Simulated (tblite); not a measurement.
## Geometry relaxation, with input and output: C7H3F3

- system: C7H3F3
- method: GFN2-xTB geometry optimisation, gas phase (tblite 0.8.0)

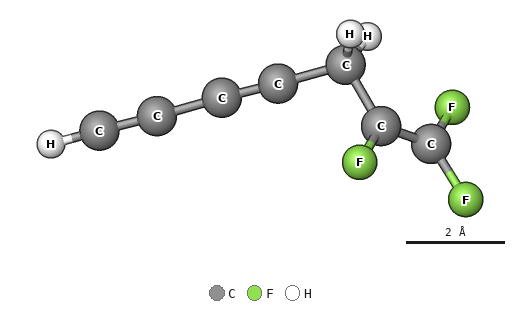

Fig. 1: The input geometry (ball-and-stick view, seen on its broad side). Bond lengths as drawn: C–C 1.22 to 1.49 Å, C–F 1.37 to 1.38 Å and C–H 1.05 to 1.12 Å.

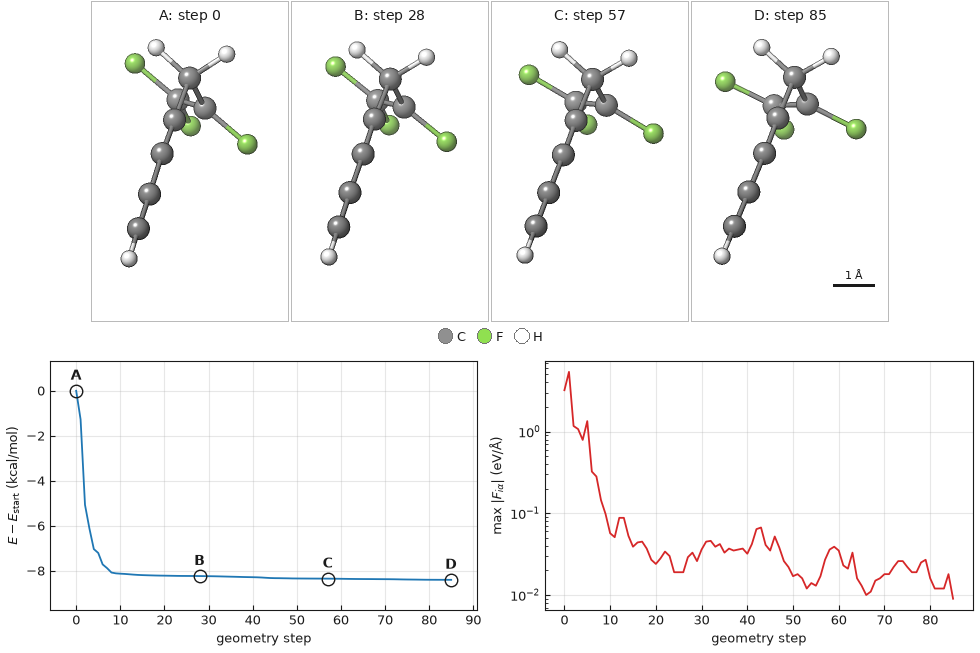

Fig. 2: Frames of the relaxation (ball-and-stick view, seen at an oblique angle) above the curves, on which the letters mark them (steps are counted from 0).

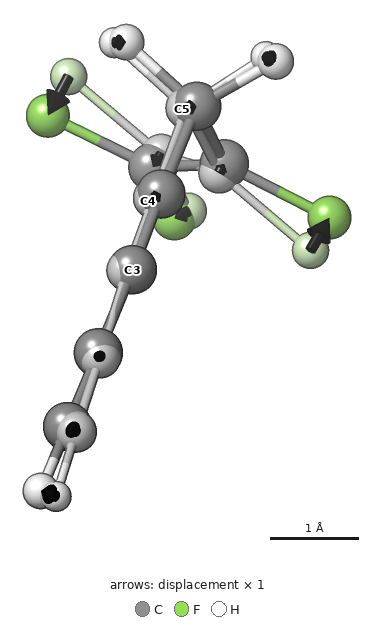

Fig. 3: Start (faint) and end (solid) with the displacements as black arrows, at true length (ball-and-stick view, seen at an oblique angle). The two geometries are laid on each other by the best rigid fit. F9 moves most after the best rigid fit: 0.52 Å. By element the largest moves are F 0.52 Å, H 0.25 Å, C 0.18 Å. Distances before and after: C8–F9 1.380 → 1.330 Å, C2–C3 1.408 → 1.359 Å, C8–F10 1.369 → 1.324 Å, C1–C2 1.236 → 1.204 Å. Among the angles that change: C5–C6–C8 120.4° → 125.1°, F9–C8–F10 115.1° → 110.8°, C4–C5–C6 106.3° → 110.2°. After 85 geometry steps the energy has fallen by 8.40 kcal/mol. Largest force component: 3.2 eV/Å at the start, 0.009 eV/Å at the end. (Atoms are counted from 1 in the order of the input.)

The input that produced these results follows, with the program's output.

The input:
```
{"job": {"kind": "relax", "xc": "GFN2-xTB", "basis": "xTB"}, "charge": 0, "multiplicity": 1}
C      4.230600     0.023200    -0.532200
C      3.050900    -0.127600    -0.196400
C      1.719400    -0.304400     0.225000
C      0.556600    -0.417200     0.560500
C     -0.840100    -0.554700     1.000900
C     -1.684100    -0.177000    -0.165600
F     -1.533500     1.084700    -0.666400
C     -2.536400    -1.042500    -0.682700
F     -2.680500    -2.318500    -0.178500
F     -3.341900    -0.745200    -1.748700
H      5.224100     0.158000    -0.840500
H     -1.058000    -1.578300     1.389200
H     -1.111600     0.158000     1.817600
```

The first line tells a small driver script what to run in tblite; the rest is the geometry in Å.

Run as:
```bash
OMP_NUM_THREADS=1 python <driver script> task.json out
```

The program's output:
```
step      E/eV     max force
  0    -830.84086    3.357
  1    -830.89606    5.672
  2    -831.06069    1.735
  3    -831.10618    1.526
  4    -831.14594    0.795
  5    -831.15341    1.425
  6    -831.17548    0.348
  7    -831.18263    0.302
  8    -831.19116    0.182
  9    -831.19272    0.108
 10    -831.19334    0.072
 11    -831.19382    0.075
 12    -831.19449    0.100
 13    -831.19517    0.097
 14    -831.19573    0.072
 15    -831.19610    0.058
 16    -831.19638    0.046
 17    -831.19664    0.052
 18    -831.19687    0.047
 19    -831.19704    0.033
 20    -831.19716    0.031
 21    -831.19730    0.034
 22    -831.19746    0.035
 23    -831.19761    0.034
 24    -831.19770    0.022
 25    -831.19774    0.022
 26    -831.19778    0.022
 27    -831.19784    0.029
 28    -831.19794    0.033
 29    -831.19806    0.028
 30    -831.19818    0.037
 31    -831.19830    0.046
 32    -831.19847    0.047
 33    -831.19868    0.045
 34    -831.19890    0.055
 35    -831.19911    0.050
 36    -831.19932    0.049
 37    -831.19956    0.047
 38    -831.19979    0.040
 39    -831.19997    0.038
 40    -831.20012    0.035
 41    -831.20034    0.045
 42    -831.20071    0.067
 43    -831.20125    0.072
 44    -831.20173    0.051
 45    -831.20197    0.048
 46    -831.20203    0.055
 47    -831.20219    0.039
 48    -831.20231    0.029
 49    -831.20252    0.024
 50    -831.20259    0.023
 51    -831.20265    0.022
 52    -831.20270    0.017
 53    -831.20275    0.012
 54    -831.20279    0.015
 55    -831.20282    0.015
 56    -831.20285    0.017
 57    -831.20291    0.027
 58    -831.20299    0.036
 59    -831.20309    0.039
 60    -831.20319    0.036
 61    -831.20331    0.028
 62    -831.20345    0.023
 63    -831.20355    0.035
 64    -831.20363    0.020
 65    -831.20368    0.016
 66    -831.20373    0.012
 67    -831.20377    0.013
 68    -831.20384    0.017
 69    -831.20390    0.020
 70    -831.20395    0.022
 71    -831.20401    0.022
 72    -831.20411    0.027
 73    -831.20427    0.029
 74    -831.20444    0.030
 75    -831.20457    0.025
 76    -831.20466    0.021
 77    -831.20475    0.029
 78    -831.20487    0.036
 79    -831.20499    0.033
 80    -831.20506    0.017
 81    -831.20509    0.013
 82    -831.20512    0.013
 83    -831.20515    0.017
 84    -831.20518    0.026
 85    -831.20520    0.009
```

Trajectory as extended XYZ (Å, eV, eV/Å), 8 of the 86 frames kept, from step=0 to step=85:
```
13
Properties=species:S:1:pos:R:3:forces:R:3 step=0 energy=-830.84086
C     4.2306    0.0232   -0.5322   -3.2090  -0.4120   0.8950
C     3.0509   -0.1276   -0.1964    1.1760   0.0990  -0.2520
C     1.7194   -0.3044    0.2250    0.8490   0.2300  -0.3560
C     0.5566   -0.4172    0.5605    0.6140  -0.0300   0.3490
C    -0.8401   -0.5547    1.0009    0.5510   0.3590   0.5900
C    -1.6841   -0.1770   -0.1656   -0.0190   0.2150  -0.0830
F    -1.5335    1.0847   -0.6664   -0.2100  -1.0610   0.3940
C    -2.5364   -1.0425   -0.6827   -1.0950  -0.6040  -0.9890
F    -2.6805   -2.3185   -0.1785   -0.0720   1.7140  -0.9520
F    -3.3419   -0.7452   -1.7487    0.7010  -0.8550   1.2210
H     5.2241    0.1580   -0.8405   -0.0600  -0.0060   0.0190
H    -1.0580   -1.5783    1.3892    0.1850   0.6400  -0.5230
H    -1.1116    0.1580    1.8176    0.5900  -0.2890  -0.3130
13
Properties=species:S:1:pos:R:3:forces:R:3 step=12 energy=-831.19449
C     4.1621    0.0145   -0.5201    0.0310   0.0020  -0.0090
C     3.0197   -0.1376   -0.1732   -0.0420   0.0030   0.0350
C     1.7268   -0.2849    0.2213    0.0440   0.0110   0.0060
C     0.5964   -0.4160    0.6199   -0.0220  -0.0020  -0.0510
C    -0.7978   -0.5279    1.0043    0.0880   0.0000   0.0480
C    -1.6815   -0.1966   -0.1612   -0.0480  -0.0450   0.0170
F    -1.5581    1.0446   -0.6581   -0.0230   0.0350  -0.0230
C    -2.5470   -1.0388   -0.7097    0.0310   0.0230   0.0290
F    -2.7225   -2.2751   -0.2517   -0.0160  -0.0630  -0.0080
F    -3.3514   -0.8001   -1.7317   -0.0180   0.0350  -0.0530
H     5.1578    0.1461   -0.8210   -0.0080  -0.0120  -0.0060
H    -1.0112   -1.5448    1.3420   -0.0130   0.0180   0.0260
H    -0.9978    0.1750    1.8214   -0.0040  -0.0060  -0.0120
13
Properties=species:S:1:pos:R:3:forces:R:3 step=24 energy=-831.19770
C     4.1701    0.0119   -0.5183   -0.0150  -0.0050   0.0000
C     3.0284   -0.1306   -0.1626    0.0030   0.0000  -0.0030
C     1.7353   -0.2749    0.2321    0.0010  -0.0030  -0.0020
C     0.5967   -0.4171    0.6034    0.0100   0.0030  -0.0050
C    -0.7926   -0.5253    1.0070   -0.0010   0.0000  -0.0090
C    -1.6941   -0.2077   -0.1504    0.0000   0.0160  -0.0020
F    -1.5903    1.0392   -0.6435   -0.0040   0.0100   0.0000
C    -2.5521   -1.0480   -0.7134   -0.0010  -0.0090   0.0010
F    -2.7351   -2.2922   -0.2799    0.0190  -0.0080  -0.0080
F    -3.3461   -0.7869   -1.7407    0.0040   0.0030   0.0140
H     5.1637    0.1340   -0.8310   -0.0180  -0.0070   0.0110
H    -1.0066   -1.5347    1.3653    0.0060  -0.0040   0.0070
H    -0.9818    0.1911    1.8145   -0.0040   0.0040  -0.0030
13
Properties=species:S:1:pos:R:3:forces:R:3 step=36 energy=-831.19932
C     4.1689   -0.0065   -0.5213    0.0180  -0.0030   0.0060
C     3.0264   -0.1384   -0.1665   -0.0160  -0.0060  -0.0060
C     1.7324   -0.2734    0.2250   -0.0080  -0.0010   0.0020
C     0.5934   -0.4075    0.5969   -0.0180   0.0120   0.0230
C    -0.7934   -0.5104    1.0095   -0.0050  -0.0080  -0.0150
C    -1.7034   -0.2042   -0.1443   -0.0270   0.0130   0.0190
F    -1.6456    1.0585   -0.6039   -0.0200   0.0140  -0.0040
C    -2.5389   -1.0572   -0.7225    0.0180   0.0140   0.0190
F    -2.6651   -2.3225   -0.3324   -0.0010   0.0040   0.0020
F    -3.3613   -0.7880   -1.7252    0.0270  -0.0190  -0.0070
H     5.1661    0.1054   -0.8222    0.0220   0.0010  -0.0130
H    -1.0009   -1.5164    1.3822   -0.0080   0.0150  -0.0020
H    -0.9829    0.2191    1.8070    0.0190  -0.0370  -0.0260
13
Properties=species:S:1:pos:R:3:forces:R:3 step=49 energy=-831.20252
C     4.1721   -0.0528   -0.5174   -0.0080   0.0000  -0.0090
C     3.0208   -0.1605   -0.1820   -0.0010  -0.0020   0.0010
C     1.7230   -0.2723    0.2067   -0.0040   0.0030   0.0000
C     0.5806   -0.3816    0.5770   -0.0030   0.0140  -0.0080
C    -0.8004   -0.4740    1.0114    0.0040  -0.0050   0.0130
C    -1.7439   -0.1750   -0.1161    0.0030   0.0030  -0.0070
F    -1.8036    1.1114   -0.5049    0.0040  -0.0120   0.0060
C    -2.4992   -1.0699   -0.7393    0.0000   0.0060   0.0080
F    -2.5097   -2.3594   -0.4124    0.0010   0.0220  -0.0090
F    -3.3463   -0.8265   -1.7274    0.0090  -0.0140  -0.0120
H     5.1727    0.0410   -0.8157   -0.0040  -0.0040   0.0020
H    -1.0017   -1.4780    1.3919    0.0000  -0.0130   0.0120
H    -0.9686    0.2562    1.8104   -0.0010   0.0020   0.0040
13
Properties=species:S:1:pos:R:3:forces:R:3 step=61 energy=-831.20331
C     4.1607   -0.0741   -0.5282   -0.0040   0.0010  -0.0020
C     3.0068   -0.1631   -0.1964    0.0050  -0.0080   0.0100
C     1.7095   -0.2638    0.1970   -0.0020   0.0080  -0.0030
C     0.5698   -0.3639    0.5779   -0.0010   0.0100  -0.0010
C    -0.8069   -0.4602    1.0250   -0.0040  -0.0110   0.0080
C    -1.7569   -0.1675   -0.0998    0.0190   0.0040   0.0090
F    -1.8518    1.1241   -0.4605   -0.0020   0.0180  -0.0080
C    -2.4755   -1.0726   -0.7506    0.0230  -0.0020  -0.0100
F    -2.4437   -2.3668   -0.4472   -0.0120  -0.0130  -0.0070
F    -3.3122   -0.8425   -1.7511    0.0090  -0.0010   0.0190
H     5.1650    0.0044   -0.8188   -0.0090   0.0010  -0.0090
H    -0.9959   -1.4646    1.4104   -0.0200  -0.0190   0.0010
H    -0.9733    0.2693    1.8246   -0.0020   0.0130  -0.0050
13
Properties=species:S:1:pos:R:3:forces:R:3 step=73 energy=-831.20427
C     4.1366   -0.0845   -0.5509   -0.0070  -0.0020   0.0030
C     2.9873   -0.1608   -0.2004    0.0080  -0.0030   0.0020
C     1.6933   -0.2513    0.2050   -0.0020  -0.0090   0.0140
C     0.5607   -0.3569    0.6051   -0.0060   0.0040   0.0040
C    -0.8171   -0.4554    1.0490   -0.0090   0.0000  -0.0060
C    -1.7522   -0.1629   -0.0879    0.0220   0.0150  -0.0030
F    -1.8526    1.1300   -0.4455   -0.0010  -0.0220   0.0040
C    -2.4397   -1.0742   -0.7631   -0.0010  -0.0120  -0.0160
F    -2.4053   -2.3703   -0.4645    0.0010   0.0260  -0.0120
F    -3.2512   -0.8468   -1.7844   -0.0090  -0.0070   0.0090
H     5.1380   -0.0207   -0.8539    0.0020   0.0070  -0.0120
H    -1.0115   -1.4621    1.4271    0.0030   0.0080   0.0160
H    -0.9907    0.2743    1.8468    0.0010  -0.0040  -0.0030
13
Properties=species:S:1:pos:R:3:forces:R:3 step=85 energy=-831.20520
C     4.1109   -0.1110   -0.5758   -0.0010   0.0030  -0.0040
C     2.9716   -0.1754   -0.1923   -0.0030  -0.0040  -0.0030
C     1.6833   -0.2545    0.2335    0.0000  -0.0090   0.0010
C     0.5499   -0.3480    0.6346    0.0020   0.0010   0.0000
C    -0.8304   -0.4375    1.0721    0.0010   0.0010   0.0020
C    -1.7566   -0.1555   -0.0748    0.0040   0.0020  -0.0040
F    -1.9083    1.1412   -0.3981   -0.0040  -0.0060   0.0020
C    -2.3909   -1.0765   -0.7880    0.0020  -0.0010  -0.0020
F    -2.2988   -2.3773   -0.5274   -0.0040   0.0040   0.0010
F    -3.2005   -0.8576   -1.8125    0.0010   0.0010  -0.0010
H     5.1025   -0.0543   -0.9112    0.0010   0.0040   0.0040
H    -1.0279   -1.4383    1.4641   -0.0020   0.0030   0.0030
H    -1.0090    0.3032    1.8581    0.0010   0.0000   0.0010
```

Key numbers:

```tsv
quantity	value
outcome	converged
total energy	−831.2052 eV
hardware	1 CPU thread, shared host
wall time	0.78 s
peak memory	0.18 GiB
```

Hardware: one thread of Arm Neoverse N1. The machine was shared with other jobs.
